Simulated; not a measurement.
# AlH5O3S: what the fields show

```xyz
10

Al    0.0437   -0.3533    0.1980
S     0.8607    1.1112   -1.5354
O     1.2075   -0.6752    1.3978
O    -0.8582   -1.5269   -0.6370
H    -0.0767    1.6129   -0.4235
O    -0.8132    1.1619    0.6598
H    -0.1633    0.7907   -2.3454
H     1.7648   -1.4501    1.3943
H    -1.3385   -2.2376   -0.2192
H    -0.6266    1.5665    1.5107
```

A transition-state structure; geometry: PBE0-D4/def2-TZVP.

The calculation used RKS PBE0-D4/def2-TZVPP.

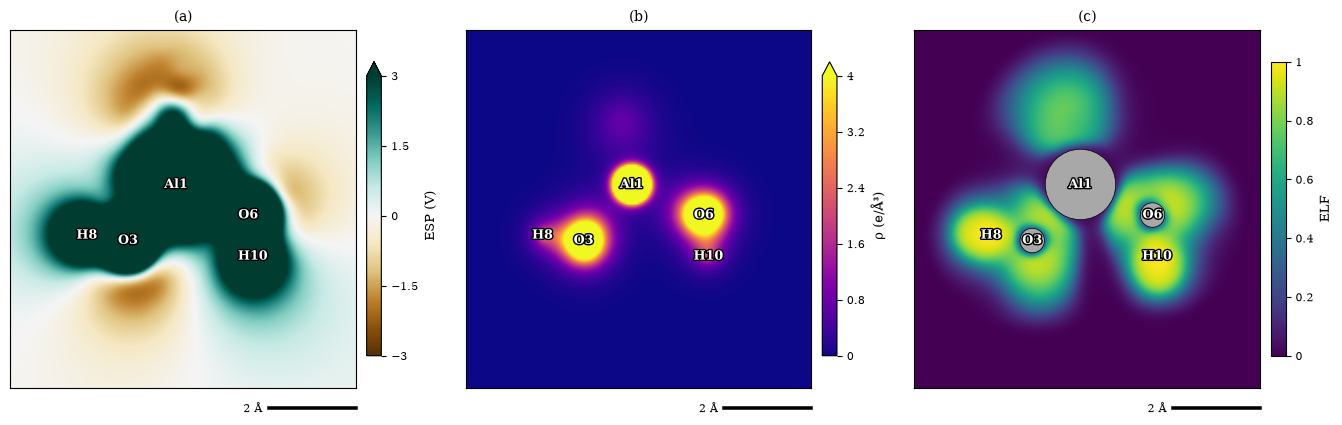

Figure 1. (a) molecular electrostatic potential; (b) total electron density; (c) ELF on the plane of atoms O3, Al1 and O6. Grey discs cover the atomic cores in the ELF map.

**Interpret the plot.**

The section cuts through Al, O and H sites.
Al–O (1.70 Å): ρ at the midpoint is about 0.91 e/Å³; the ELF peaks at about 0.85 in the valence shell of O, 0.6 Å from its nucleus, and is about 0.50 at the midpoint.
O–H (0.95 Å): the density is about 3.8 e/Å³ at the midpoint; the ELF climbs to about 1 towards the hydrogen, as it does in any bond to H; an ordinary covalent bond to hydrogen.
Al–O (1.80 Å): the density is about 0.73 e/Å³ at the midpoint; the ELF peaks at about 0.90 in the valence shell of O, 0.7 Å from its nucleus, and is about 0.55 at the midpoint.
The ELF also peaks beside O3 and O6, away from the bonds: lone-pair regions.
In this plane, outside the dense part of the molecule, the potential is most negative (−2.2 V) near O4, which lies off the plane.

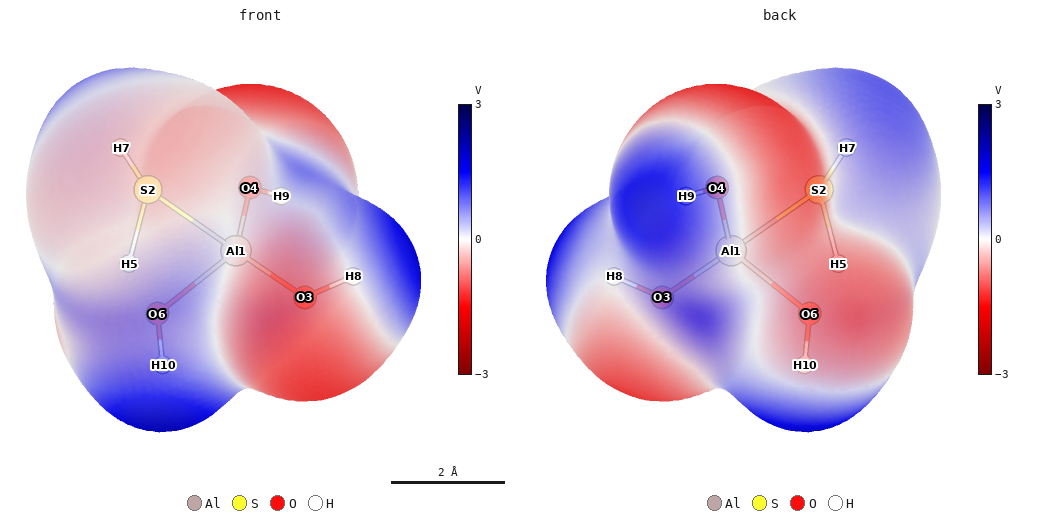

Figure 2. The molecular electrostatic potential painted on the density surface at 0.001 e/bohr³, seen from the front and from behind; red is negative and blue positive.

**Where is the surface potential most negative and most positive?**

The most negative region (about −1.3 V, or −30 kcal/mol for a unit charge) lies over O3 and O4, the most positive (about +2.0 V, or +46 kcal/mol for a unit charge) over H10.

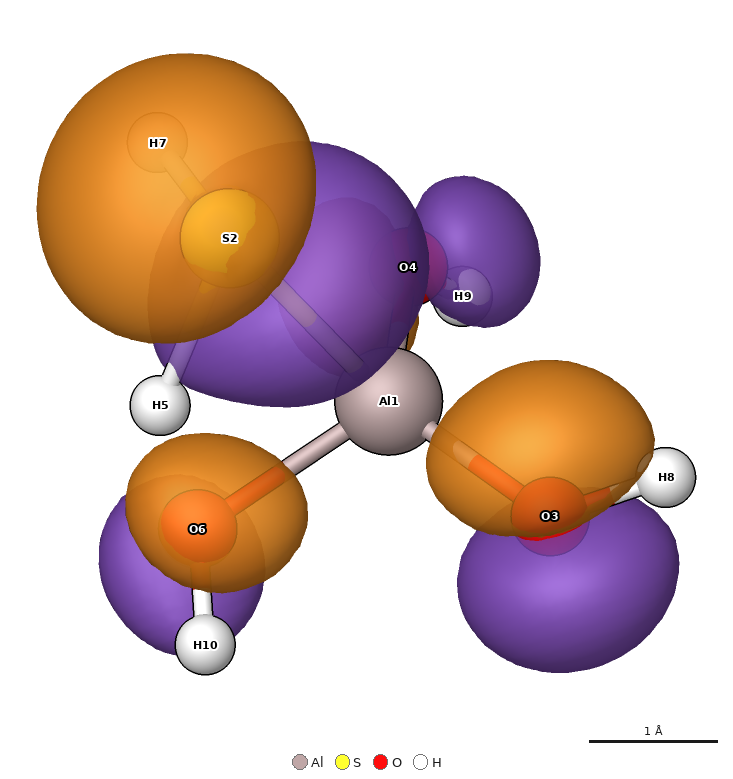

Figure 3. The HOMO−1 at ±0.1 Å⁻³ᐟ² (orange and purple are the two phases), seen at a tilt.

**Describe this orbital and give its energy.**

It lies mainly on S2 (about 40 %), O3 (about 25 %), O6 (about 10 %), O4 (about 10 %) and Al1 (about 10 %); largely a combination of lone pairs on S2, O3, O6 and O4. Its energy is −8.48 eV.

A run of the PBE0-D4/def2-TZVPP calculation behind this (10 atoms in its input) took 3.1 s (wall time) on 4 threads of Arm Neoverse V1. The command was `dft run in.yaml --threads 4 --pin off --events-out ev --progress --plain --max-ram 9574MiB`. The host was shared with other jobs. The program was a development build.
